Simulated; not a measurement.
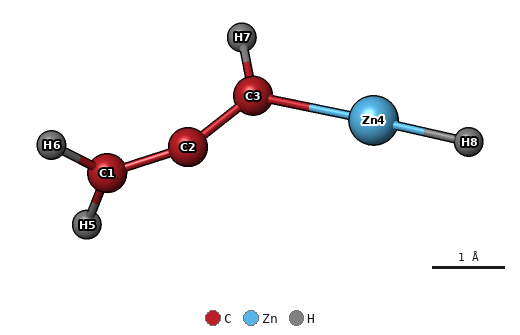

Fig. 1: The structure (ball-and-stick view, seen at a tilt; atoms are numbered from 1 in the order of the input). Sticks mark near contacts. Bond lengths as drawn: C–C 1.19 Å, C–H 1.08 to 1.09 Å, C–Zn 1.93 Å and H–Zn 1.54 Å.

## Two runs on C₃H₄Zn

System: C₃H₄Zn, SMILES C=C=[CH][ZnH].
Method of the first run: RKS PBE0-D4/def2-TZVP.

Text and figures count atoms from 1; the logs count them from 0 in places.

**Input, the first run**
```yaml
crystal:
  periodic: [false, false, false]
  atoms:
    - { symbol: C, position_ang: [-0.14965, 1.704245, -0.29303] }
    - { symbol: C, position_ang: [0.231159, 0.590322, -0.102226] }
    - { symbol: C, position_ang: [1.074705, -0.232147, 0.0368] }
    - { symbol: Zn, position_ang: [0.520688, -2.050392, 0.350332] }
    - { symbol: H, position_ang: [-0.321794, 2.07311, -1.298189] }
    - { symbol: H, position_ang: [-0.316376, 2.388054, 0.532] }
    - { symbol: H, position_ang: [2.116493, 0.078098, -0.018421] }
    - { symbol: H, position_ang: [0.047041, -3.490398, 0.599244] }
basis:
  gaussian: { orbitals: def2-TZVP }
hamiltonian:
  xc: pbe0
  dispersion: d4
output:
  forces: true
```

Launched with:
```bash
dft run input.yaml --threads 1 --pin off --max-ram 2560MiB --backend cpu --events-out ev --progress --plain --runs-dir out
```

Hardware: 1 thread of Arm Neoverse V2, 112 GiB of memory available, shared host.

**Output (the first run)**
```
Engine: dft, aarch64-unknown-linux-gnu
Functional definition: PBE0
  parameter a = 0.25
  parameter kappa = 0.804
  parameter beta = 0.06672455060314922
  exchange = (1 - a)*pbe_x(kappa = kappa, mu = beta*pi^2/3) + a*exact_x
  correlation = pbe_c(beta = beta)
1257 factors; their error is unknown
mean field evaluation 1: about -51570.2964 eV, gradient 7.7e1 eV
mean field evaluation 2: about -51534.4042 eV, gradient 1.5e2 eV
mean field evaluation 4: about -51582.3211 eV, gradient 1.1e1 eV
mean field evaluation 8: about -51582.5279 eV, gradient 3.5e-2 eV
mean field evaluation 16: about -51582.6119 eV, gradient 7.3e-5 eV
mean field -51582.61192673 eV, -1895.6260243573 hartree, gradient 2.6e-5 eV, S^2 0.000000; 0 other end points of the search recorded, 0 dependent functions left out
the calculation of the forces begins
reference -51582.61196134 eV, -1895.6260256291 hartree; 26, 26 occupied and 139, 139 virtual orbitals, 1257 factors
Total energy: -51582.73489289 eV, -1895.6305432803 hartree
Atom 0 at    -0.149650     1.704245    -0.293030 Å, force    -4.739248     9.496521    -1.619469 eV/Å
Atom 1 at     0.231159     0.590322    -0.102226 Å, force    -1.386162    -0.568413     0.100831 eV/Å
Atom 2 at     1.074705    -0.232147     0.036800 Å, force     6.495610    -8.897690     1.514384 eV/Å
Atom 3 at     0.520688    -2.050392     0.350332 Å, force     0.187660    -0.193225     0.034042 eV/Å
Atom 4 at    -0.321794     2.073110    -1.298189 Å, force    -0.234067     0.189495    -0.002188 eV/Å
Atom 5 at    -0.316376     2.388054     0.532000 Å, force    -0.237419     0.179851    -0.060412 eV/Å
Atom 6 at     2.116493     0.078098    -0.018421 Å, force    -0.031396    -0.148575     0.023268 eV/Å
Atom 7 at     0.047041    -3.490398     0.599244 Å, force    -0.054978    -0.057965     0.009544 eV/Å
Dipole moment:     0.126439     0.110793    -0.019519 e Å
```

For the second run the input was changed thus:
```diff
-    - { symbol: C, position_ang: [-0.14965, 1.704245, -0.29303] }
+    - { symbol: C, position_ang: [-0.283134, 1.846814, -0.317171] }
-    - { symbol: C, position_ang: [1.074705, -0.232147, 0.0368] }
-    - { symbol: Zn, position_ang: [0.520688, -2.050392, 0.350332] }
-    - { symbol: H, position_ang: [-0.321794, 2.07311, -1.298189] }
-    - { symbol: H, position_ang: [-0.316376, 2.388054, 0.532] }
-    - { symbol: H, position_ang: [2.116493, 0.078098, -0.018421] }
-    - { symbol: H, position_ang: [0.047041, -3.490398, 0.599244] }
+    - { symbol: C, position_ang: [1.146235, -0.412703, 0.067695] }
+    - { symbol: Zn, position_ang: [0.485348, -2.195879, 0.375533] }
+    - { symbol: H, position_ang: [-0.48621, 2.205056, -1.320396] }
+    - { symbol: H, position_ang: [-0.480756, 2.519965, 0.509798] }
+    - { symbol: H, position_ang: [2.204657, -0.16299, 0.022856] }
+    - { symbol: H, position_ang: [-0.072884, -3.606103, 0.619589] }
```

Predict how the results change.

With the same method and basis, the second run lies 25.9 kcal/mol lower. The largest force goes from 11.120 to 3.573 eV/Å.

**Output (the second run)**
```
Engine: dft, aarch64-unknown-linux-gnu
Functional definition: PBE0
  parameter a = 0.25
  parameter kappa = 0.804
  parameter beta = 0.06672455060314922
  exchange = (1 - a)*pbe_x(kappa = kappa, mu = beta*pi^2/3) + a*exact_x
  correlation = pbe_c(beta = beta)
1257 factors; their error is unknown
mean field evaluation 1: about -51575.9489 eV, gradient 6.2e1 eV
mean field evaluation 2: about -51567.7433 eV, gradient 1.0e2 eV
mean field evaluation 4: about -51583.5777 eV, gradient 6.7e0 eV
mean field evaluation 8: about -51583.7413 eV, gradient 3.7e-1 eV
mean field evaluation 16: about -51583.7415 eV, gradient 1.6e-5 eV
mean field -51583.74153319 eV, -1895.6675366288 hartree, gradient 1.6e-5 eV, S^2 0.000000; 0 other end points of the search recorded, 0 dependent functions left out
the calculation of the forces begins
reference -51583.74156819 eV, -1895.6675379152 hartree; 26, 26 occupied and 139, 139 virtual orbitals, 1257 factors
Total energy: -51583.85843120 eV, -1895.6718325516 hartree
Atom 0 at    -0.283134     1.846814    -0.317171 Å, force     1.028572    -3.203617     0.550881 eV/Å
Atom 1 at     0.231159     0.590322    -0.102226 Å, force     2.451116     1.534409    -0.273485 eV/Å
Atom 2 at     1.146235    -0.412703     0.067695 Å, force    -3.083950     1.780644    -0.295967 eV/Å
Atom 3 at     0.485348    -2.195879     0.375533 Å, force     0.005909     0.001014     0.001007 eV/Å
Atom 4 at    -0.486210     2.205056    -1.320396 Å, force    -0.136317    -0.174730    -0.007994 eV/Å
Atom 5 at    -0.480756     2.519965     0.509798 Å, force    -0.138760    -0.161954     0.066165 eV/Å
Atom 6 at     2.204657    -0.162990     0.022856 Å, force    -0.123507     0.235992    -0.042108 eV/Å
Atom 7 at    -0.072884    -3.606103     0.619589 Å, force    -0.003063    -0.011758     0.001502 eV/Å
Dipole moment:     0.124862     0.071236    -0.012697 e Å
```

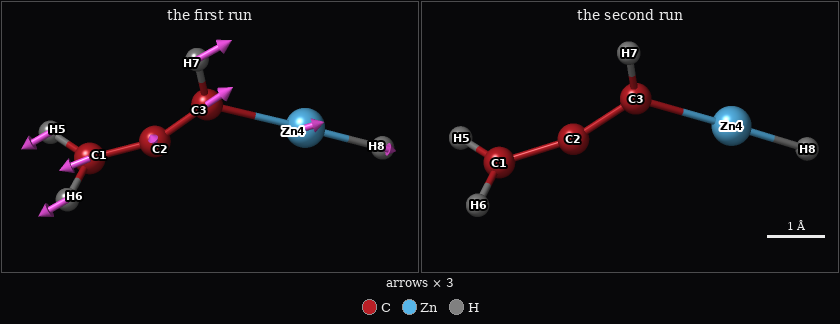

Fig. 2: The two input geometries at one scale (ball-and-stick view, seen at a tilt). The pink arrows on the first give the shifts of the atoms after the best rigid fit, magnified 3 times. The largest move after the best rigid fit is that of H7, 0.24 Å. Largest moves by element: H 0.24 Å, C 0.20 Å, Zn 0.12 Å. Among the contacts that change: C1–C2 1.193 → 1.375 Å.

**The two runs side by side**

| quantity | the first run | the second run |
| --- | --- | --- |
| outcome | converged | converged |
| total energy (hartree) | −1895.630543 | −1895.671833 |
| largest force (eV/Å) | 11.120 | 3.573 |
| basis functions | 165 | 165 |
| wall time (shared host) | 7.6 s | 7.2 s |
